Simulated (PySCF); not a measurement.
CHF₃O₂Si: EPR calculation

System: CHF₃O₂Si, multiplicity 3, SMILES O[C]O[Si](F)(F)F.
Method: UKS B3LYP, IGLO-III on C F O Si, pcH-1 on H, non-relativistic, mean-field spin-orbit, GIAO (PySCF 2.14.0).

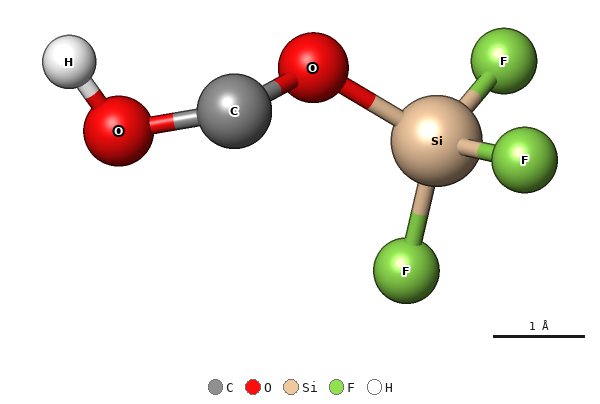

*The structure as given in the input (ball-and-stick view, seen at a tilt).*

Bond lengths as drawn: C–O 1.32 to 1.36 Å, F–Si 1.59 Å, H–O 0.97 Å and O–Si 1.64 Å.

**Input file**
```
{"job": {"kind": "epr"}, "charge": 0, "multiplicity": 3}
C      1.235024    -0.438820     0.358384
O      1.651304    -1.688687     0.256560
O     -0.053062    -0.112774     0.638603
Si    -0.965000     0.818571    -0.356812
F     -0.325356     2.263086    -0.541079
F     -1.123200     0.164045    -1.797892
F     -2.395674     0.968354     0.316147
H      2.022128    -2.002360     1.098119
```

The first line tells a small driver script what to run in PySCF; the rest is the geometry in Å.

Hardware: 1 CPU thread, shared host.

Launched with:
```bash
OMP_NUM_THREADS=1 python <driver script> task.json out
```

**Log**
```
UKS, coarse grid
  cycle   1  E = -778.30978229  |g| = 8.65e-01
  cycle   2  E = -777.94034101  |g| = 1.41e+00
  cycle   3  E = -778.53774209  |g| = 8.07e-02
  cycle   4  E = -778.53928901  |g| = 5.82e-02
  cycle   5  E = -778.54043380  |g| = 1.37e-02
  cycle   6  E = -778.54049875  |g| = 5.35e-03
  cycle   7  E = -778.54051083  |g| = 2.46e-03
  cycle   8  E = -778.54051369  |g| = 1.15e-03
  cycle   9  E = -778.54051446  |g| = 2.46e-04
UKS, final grid
  cycle   1  E = -778.54052917  |g| = 2.80e-04
  cycle   2  E = -778.54052912  |g| = 4.65e-04
  cycle   3  E = -778.54052920  |g| = 5.17e-05
  cycle   4  E = -778.54052920  |g| = 1.93e-05
E = -778.54052920 Eh   <S^2> = 2.0047 (exact 2.0000)
g shifts (ppm)      1          2          3
  rmc          -214       -214       -214
  gc             39         -4          3
  oz_so        -303        455        549
  total        -477        238        339
hyperfine (MHz)  atom isotope    a_iso     a_fc   dipolar eigenvalues
    0   13C     463.18     463.33    -70.68      0.40     70.28
    1   17O     -55.37     -55.40    -25.54      6.45     19.10
    2   17O     -43.02     -43.06    -17.86     -2.35     20.22
    3  29Si     -26.64     -26.67     -3.59      1.18      2.41
    4   19F      -3.26      -3.27     -1.47     -0.77      2.24
    5   19F       5.60       5.59     -4.92     -1.05      5.97
    6   19F       7.30       7.31     -3.54     -3.17      6.71
    7    1H      71.15      71.14    -11.41     -6.86     18.28
zero-field splitting (cm-1)  D = -0.7708  E = -0.1092  (spin-spin 0.5553, spin-orbit -1.2248)
```

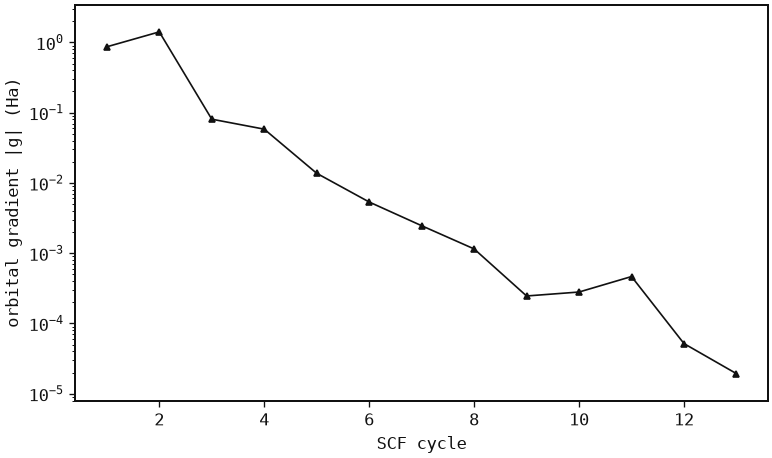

*Convergence of the self-consistent field: orbital gradient |g| against the SCF cycle.*

All cycles printed in the log are drawn one after another.

**Summary**

```json
{"quantity": "outcome", "value": "converged"}
{"quantity": "total energy", "value": "−778.540529 hartree"}
{"quantity": "⟨S²⟩", "value": "2.005"}
{"quantity": "isotropic g", "value": "2.0024"}
{"quantity": "wall time", "value": "83 s"}
{"quantity": "peak memory", "value": "1 GiB"}
```

Hardware used: one thread of Arm Neoverse V2. The machine was shared with other jobs.
